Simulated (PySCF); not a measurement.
# AlH3O (AlH2(OH)): HF/def2-TZVP (density fitting)

What is the electrostatic solvation energy at fixed shape (ddPCM, tetrahydrofuran) of AlH3O (AlH2(OH)) at HF/def2-TZVP (density fitting)? The job is set up through a Python script.

Program for the calculation: PySCF 2.14.0.

6 further runs of the same task are left out: 1 for a faulty analytic Hessian, 5 set aside as unsound or not needed.

## (1) The structure to begin with

The species is AlH3O (5 atoms), meant as a singlet with charge 0. As SMILES, `[H][Al]([H])[OH]`. Geometry: a GFN2-xTB relaxation, a rough one for these elements and not checked as a minimum.

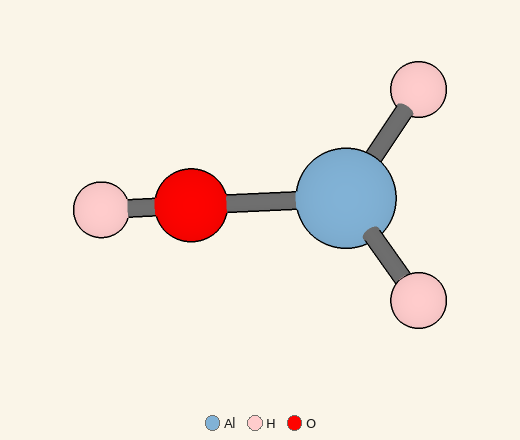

The structure, seen from a chosen angle (aluminium light blue, hydrogen pink, oxygen red).

## (2) A single-point energy at HF/def2-TZVP (density fitting)

File input.xyz:

```xyz
5
AlH3O
Al     0.271770     0.451120    -0.109270
H      1.798980     0.417230    -0.221380
H     -0.481020     1.769010    -0.311810
O     -0.555450    -0.920030     0.226660
H     -1.034280    -1.717330     0.415800
```

File input.py:

```python
from pyscf import gto
from pyscf import df

mol = gto.M(
    atom='input.xyz',
    max_memory=1860,
    symmetry=True,
    basis='def2-tzvp',
    spin=0,
    verbose=4,
)

mf = mol.RHF()
mf = mf.density_fit(auxbasis=df.aug_etb(mol, beta=2.0))
mf.kernel()

e_tot = mf.e_tot
print('E = %.10f Eh' % e_tot)
```

The run is started by

```
$ OMP_NUM_THREADS=1 python input.py
```

Log:

```text
PySCF version 2.14.0

[INPUT] num. atoms = 5
[INPUT] num. electrons = 24
[INPUT] charge = 0
[INPUT] spin (= nelec alpha-beta = 2S) = 0
[INPUT] symmetry True subgroup None
[INPUT] Mole.unit = angstrom
[INPUT] Symbol           X                Y                Z      unit          X                Y                Z       unit  Magmom
[INPUT]  1 Al     0.271770000000   0.451120000000  -0.109270000000 AA    0.513570868873   0.852493249314  -0.206490373631 Bohr   0.0
[INPUT]  2 H      1.798980000000   0.417230000000  -0.221380000000 AA    3.399579503570   0.788450430952  -0.418347569456 Bohr   0.0
[INPUT]  3 H     -0.481020000000   1.769010000000  -0.311810000000 AA   -0.908996060438   3.342944411617  -0.589235502901 Bohr   0.0
[INPUT]  4 O     -0.555450000000  -0.920030000000   0.226660000000 AA   -1.049648375890  -1.738604726384   0.428325323394 Bohr   0.0
[INPUT]  5 H     -1.034280000000  -1.717330000000   0.415800000000 AA   -1.954505936115  -3.245283365499   0.785748122594 Bohr   0.0

nuclear repulsion = 53.3196485801787
point group symmetry = C1
symmetry origin: [0. 0. 0.]
symmetry axis x: [1. 0. 0.]
symmetry axis y: [0. 1. 0.]
symmetry axis z: [0. 0. 1.]
num. orbitals of irrep A = 86
number of shells = 36
number of NR pGTOs = 133
number of NR cGTOs = 86
basis = def2-tzvp
ecp = {}
ETB for Al: l = 0, exps = 0.120083154226 * 2^n , n = 0..16
ETB for Al: l = 1, exps = 0.11791760094847326 * 2^n , n = 0..14
ETB for Al: l = 2, exps = 0.115791100784 * 2^n , n = 0..12
ETB for Al: l = 3, exps = 0.16032973639985815 * 2^n , n = 0..8
ETB for Al: l = 4, exps = 0.222 * 2^n , n = 0..3
ETB for O: l = 0, exps = 0.37009072714 * 2^n , n = 0..14
ETB for O: l = 1, exps = 0.3596832394503125 * 2^n , n = 0..11
ETB for O: l = 2, exps = 0.3495684254 * 2^n , n = 0..9
ETB for O: l = 3, exps = 0.6715230962267791 * 2^n , n = 0..5
ETB for O: l = 4, exps = 1.29 * 2^n , n = 0..2
ETB for H: l = 0, exps = 0.20614482 * 2^n , n = 0..8
ETB for H: l = 1, exps = 0.5743097700718665 * 2^n , n = 0..4
ETB for H: l = 2, exps = 1.6 * 2^n , n = 0..0

******** <class 'pyscf.df.df_jk.DFRHF'> ********
method = DFRHF
initial guess = minao
damping factor = 0
level_shift factor = 0
DIIS = <class 'pyscf.scf.diis.CDIIS'>
diis_start_cycle = 1
diis_space = 8
diis_damp = 0
SCF conv_tol = 1e-09
SCF conv_tol_grad = None
SCF max_cycles = 50
direct_scf = False
Set gradient conv threshold to 3.16228e-05
Initial guess from minao.
******** <class 'pyscf.df.df.DF'> ********
auxbasis = {'Al': [[0, [np.float64(7869.769595355136), 1]], [0, [np.float64(3934.884797677568), 1]], [0, [np.float64(1967.442398838784), 1]], [0, [np.float64(983.721199419392), 1]], [0, [np.float64(491.860599709696), 1]], [0, [np.float64(245.930299854848), 1]], [0, [np.float64(122.965149927424), 1]], [0, [np.float64(61.482574963712), 1]], [0, [np.float64(30.741287481856), 1]], [0, [np.float64(15.370643740928), 1]], [0, [np.float64(7.685321870464), 1]], [0, [np.float64(3.842660935232), 1]], [0, [np.float64(1.921330467616), 1]], [0, [np.float64(0.960665233808), 1]], [0, [np.float64(0.480332616904), 1]], [0, [np.float64(0.240166308452), 1]], [0, [np.float64(0.120083154226), 1]], [1, [np.float64(1931.9619739397858), 1]], [1, [np.float64(965.9809869698929), 1]], [1, [np.float64(482.99049348494646), 1]], [1, [np.float64(241.49524674247323), 1]], [1, [np.float64(120.74762337123661), 1]], [1, [np.float64(60.37381168561831), 1]], [1, [np.float64(30.186905842809153), 1]], [1, [np.float64(15.093452921404577), 1]], [1, [np.float64(7.546726460702288), 1]], [1, [np.float64(3.773363230351144), 1]], [1, [np.float64(1.886681615175572), 1]], [1, [np.float64(0.943340807587786), 1]], [1, [np.float64(0.471670403793893), 1]], [1, [np.float64(0.2358352018969465), 1]], [1, [np.float64(0.11791760094847326), 1]], [2, [np.float64(474.280348811264), 1]], [2, [np.float64(237.140174405632), 1]], [2, [np.float64(118.570087202816), 1]], [2, [np.float64(59.285043601408), 1]], [2, [np.float64(29.642521800704), 1]], [2, [np.float64(14.821260900352), 1]], [2, [np.float64(7.410630450176), 1]], [2, [np.float64(3.705315225088), 1]], [2, [np.float64(1.852657612544), 1]], [2, [np.float64(0.926328806272), 1]], [2, [np.float64(0.463164403136), 1]], [2, [np.float64(0.231582201568), 1]], [2, [np.float64(0.115791100784), 1]], [3, [np.float64(41.044412518363686), 1]], [3, [np.float64(20.522206259181843), 1]], [3, [np.float64(10.261103129590921), 1]], [3, [np.float64(5.130551564795461), 1]], [3, [np.float64(2.5652757823977304), 1]], [3, [np.float64(1.2826378911988652), 1]], [3, [np.float64(0.6413189455994326), 1]], [3, [np.float64(0.3206594727997163), 1]], [3, [np.float64(0.16032973639985815), 1]], [4, [np.float64(1.776), 1]], [4, [np.float64(0.888), 1]], [4, [np.float64(0.444), 1]], [4, [np.float64(0.222), 1]]], 'O': [[0, [np.float64(6063.56647346176), 1]], [0, [np.float64(3031.78323673088), 1]], [0, [np.float64(1515.89161836544), 1]], [0, [np.float64(757.94580918272), 1]], [0, [np.float64(378.97290459136), 1]], [0, [np.float64(189.48645229568), 1]], [0, [np.float64(94.74322614784), 1]], [0, [np.float64(47.37161307392), 1]], [0, [np.float64(23.68580653696), 1]], [0, [np.float64(11.84290326848), 1]], [0, [np.float64(5.92145163424), 1]], [0, [np.float64(2.96072581712), 1]], [0, [np.float64(1.48036290856), 1]], [0, [np.float64(0.74018145428), 1]], [0, [np.float64(0.37009072714), 1]], [1, [np.float64(736.63127439424), 1]], [1, [np.float64(368.31563719712), 1]], [1, [np.float64(184.15781859856), 1]], [1, [np.float64(92.07890929928), 1]], [1, [np.float64(46.03945464964), 1]], [1, [np.float64(23.01972732482), 1]], [1, [np.float64(11.50986366241), 1]], [1, [np.float64(5.754931831205), 1]], [1, [np.float64(2.8774659156025), 1]], [1, [np.float64(1.43873295780125), 1]], [1, [np.float64(0.719366478900625), 1]], [1, [np.float64(0.3596832394503125), 1]], [2, [np.float64(178.9790338048), 1]], [2, [np.float64(89.4895169024), 1]], [2, [np.float64(44.7447584512), 1]], [2, [np.float64(22.3723792256), 1]], [2, [np.float64(11.1861896128), 1]], [2, [np.float64(5.5930948064), 1]], [2, [np.float64(2.7965474032), 1]], [2, [np.float64(1.3982737016), 1]], [2, [np.float64(0.6991368508), 1]], [2, [np.float64(0.3495684254), 1]], [3, [np.float64(21.48873907925693), 1]], [3, [np.float64(10.744369539628465), 1]], [3, [np.float64(5.372184769814233), 1]], [3, [np.float64(2.6860923849071163), 1]], [3, [np.float64(1.3430461924535582), 1]], [3, [np.float64(0.6715230962267791), 1]], [4, [np.float64(5.16), 1]], [4, [np.float64(2.58), 1]], [4, [np.float64(1.29), 1]]], 'H': [[0, [np.float64(52.77307392), 1]], [0, [np.float64(26.38653696), 1]], [0, [np.float64(13.19326848), 1]], [0, [np.float64(6.59663424), 1]], [0, [np.float64(3.29831712), 1]], [0, [np.float64(1.64915856), 1]], [0, [np.float64(0.82457928), 1]], [0, [np.float64(0.41228964), 1]], [0, [np.float64(0.20614482), 1]], [1, [np.float64(9.188956321149863), 1]], [1, [np.float64(4.594478160574932), 1]], [1, [np.float64(2.297239080287466), 1]], [1, [np.float64(1.148619540143733), 1]], [1, [np.float64(0.5743097700718665), 1]], [2, [np.float64(1.6), 1]]]}
init E= -318.391021154701
  HOMO = -0.330784889234565  LUMO = 0.015581288506335  gap/eV = 9.42510
cycle= 1 E= -318.541664309325  delta_E= -0.151  |g|= 0.555  |ddm|= 1.52
  HOMO = -0.375343884700799  LUMO = 0.066751385518991  gap/eV = 12.03003
cycle= 2 E= -318.583223231366  delta_E= -0.0416  |g|= 0.37  |ddm|= 0.456
  HOMO = -0.418855951345357  LUMO = 0.0645702992024155  gap/eV = 13.15470
cycle= 3 E= -318.605811507635  delta_E= -0.0226  |g|= 0.0341  |ddm|= 0.178
  HOMO = -0.416332194982942  LUMO = 0.067647420896364  gap/eV = 13.16976
cycle= 4 E= -318.606328978583  delta_E= -0.000517  |g|= 0.00534  |ddm|= 0.0503
  HOMO = -0.416230878832856  LUMO = 0.067962510962353  gap/eV = 13.17557
cycle= 5 E= -318.606343501269  delta_E= -1.45e-05  |g|= 0.00101  |ddm|= 0.00948
  HOMO = -0.41637743648706  LUMO = 0.0678750529319814  gap/eV = 13.17718
cycle= 6 E= -318.606344085969  delta_E= -5.85e-07  |g|= 0.000242  |ddm|= 0.00167
  HOMO = -0.416377855045681  LUMO = 0.067886696976565  gap/eV = 13.17751
cycle= 7 E= -318.606344122857  delta_E= -3.69e-08  |g|= 6.38e-05  |ddm|= 0.000304
  HOMO = -0.416376773039573  LUMO = 0.0678918466888661  gap/eV = 13.17762
cycle= 8 E= -318.606344126063  delta_E= -3.21e-09  |g|= 1.68e-05  |ddm|= 8.79e-05
  HOMO = -0.416378379802374  LUMO = 0.0678915518990593  gap/eV = 13.17766
cycle= 9 E= -318.606344126283  delta_E= -2.2e-10  |g|= 3.3e-06  |ddm|= 2.51e-05
  HOMO = -0.416378301979904  LUMO = 0.067891741638924  gap/eV = 13.17766
Extra cycle  E= -318.606344126288  delta_E= -5.12e-12  |g|= 1.34e-06  |ddm|= 3.72e-06
converged SCF energy = -318.606344126288
E = -318.6063441263 Eh
```

Wall time 0.62 s (1 thread of Intel Xeon 6975P-C (Granite Rapids), shared host); peak memory 0.15 GiB.

[end of part 1 of 2]
